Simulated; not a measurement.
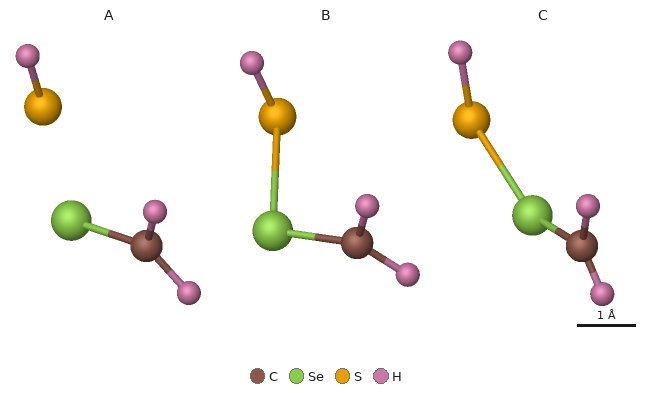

3 geometries from one relaxation of CH₃SSe (charge −1), in shuffled order. The picture is a ball-and-stick view, seen from a free direction.

It is one of the separated reactants of a reaction.

Method: RKS PBE-D4/def2-SVPD. (force threshold 0.03 eV/Å; at most 250 steps)

Question: Put them in the order of the run, from the start to the converged end.

Answer: C, A, B. They are steps 0, 3, 11, at +63.4 kcal/mol, +4.61 kcal/mol relative to the last. After 10 accepted moves (11 points after the start) the energy has fallen by 63.4 kcal/mol. The largest force component goes from 9.7 to 0.0042 eV/Å. The line search rejected the trial step at point 7 of the run. The largest move after the best rigid fit is that of the Se atom, 0.87 Å. By element the largest moves are Se 0.87 Å, H 0.57 Å, S 0.40 Å, C 0.15 Å. Near-neighbour distances that change, for instance: S–Se 2.478 → 2.712 Å, C–H 0.927 → 1.105 Å, C–H 1.214 → 1.105 Å, H–S 1.458 → 1.363 Å. Among the angles between lasting bonds that change: C–Se–S 155.5° → 116.6°, H–C–H 130.8° → 115.9°, Se–C–H 107.0° → 120.9°. Groups turn about C–Se by about 70°, S–Se by about 70°. Cost: 27 s on 2 threads of Arm Neoverse V1 (shared host).
